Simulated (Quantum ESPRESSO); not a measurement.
# Band structure of HfTe₂

A single layer of HfTe₂ with a hexagonal cell, 3.7 Å from its lowest to its highest nuclei; a = 3.925 Å in the plane. These bands were calculated in Quantum ESPRESSO with the PBE functional (a plane-wave cutoff of 1197 eV). Dots are the computed points. Zero is the top of the valence band.

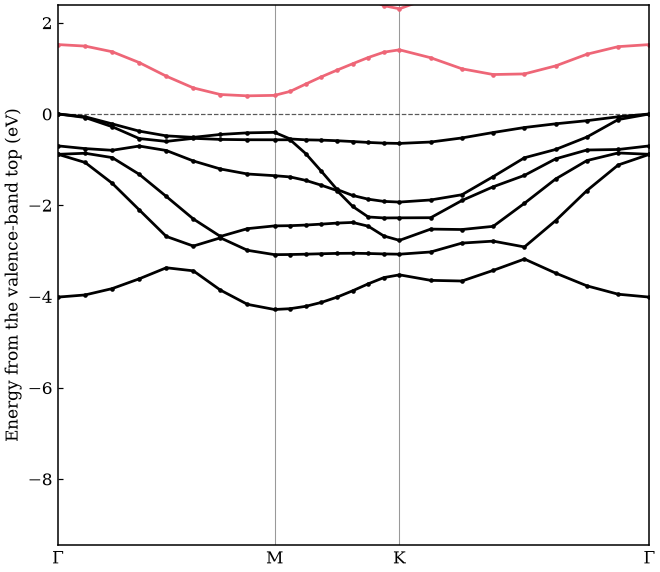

## Read from the plot

1. Where on the path does the valence band peak?
2. Where is the bottom of the conduction band?
3. Is the gap on this path direct, and how large is it?

## Answers

1. At Γ.
2. Between M and Γ (about 12 % of the way from M).
3. Indirect, 0.40 eV; the smallest vertical gap is 0.81 eV.

Spin–orbit coupling is left out.

Wall times in the study that this comes from, which may hold more runs than are used here (Quantum ESPRESSO's pw.x, PBE, HfTe2, 3 atoms, cutoff 88 Ry), all on 4 MPI ranks of Arm Neoverse V1, shared host:

| run | k-mesh | wall time |
| --- | --- | --- |
| SCF | 9×9×1 | 59 s |
| bands at fixed density | – | 24 s |

Each time is that of one step. Some steps read the files of earlier runs, which need not all be listed here.

[This study's Quantum ESPRESSO runs used version 7.5.]
